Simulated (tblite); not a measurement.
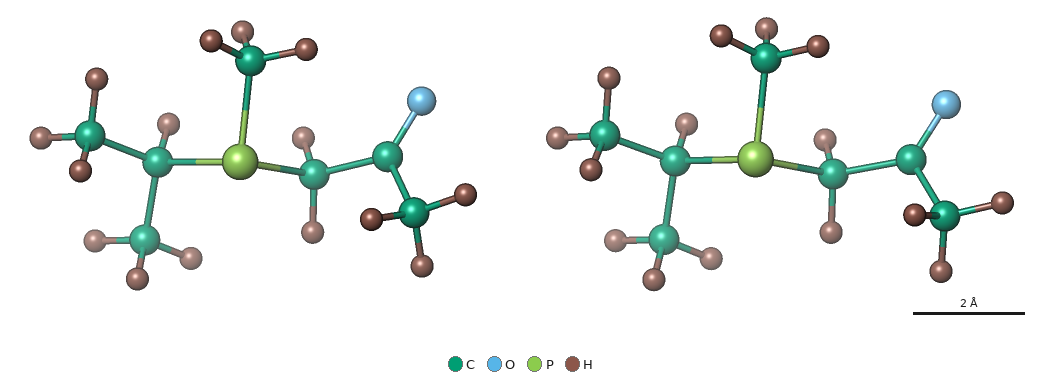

Two geometries of C7H15OP, drawn at one scale. One is the start of a relaxation, the other its converged end. The picture is a ball-and-stick view, seen at a tilt.

Computed with tblite, GFN2-xTB geometry optimisation, gas phase. 

**Which of the two is the end point?**

The left one is the relaxed one. The atom that moves furthest after the best rigid fit is an H atom (0.47 Å). By element the largest moves are H 0.47 Å, C 0.21 Å, O 0.12 Å, P 0.10 Å. Among the contacts that change: C–O 1.227 → 1.207 Å, C–H 1.107 → 1.089 Å, C–P 1.864 → 1.882 Å, C–C 1.522 → 1.506 Å. Among the angles between lasting bonds that change: C–C–P 117.8° → 108.6°, H–C–H 106.5° → 110.5°, C–C–H 107.0° → 110.6°. Over 72 geometry steps the energy falls by 0.159 eV. The run took 0.65 s on 1 thread of Intel(R) Xeon(R) Platinum 8488C (shared host).
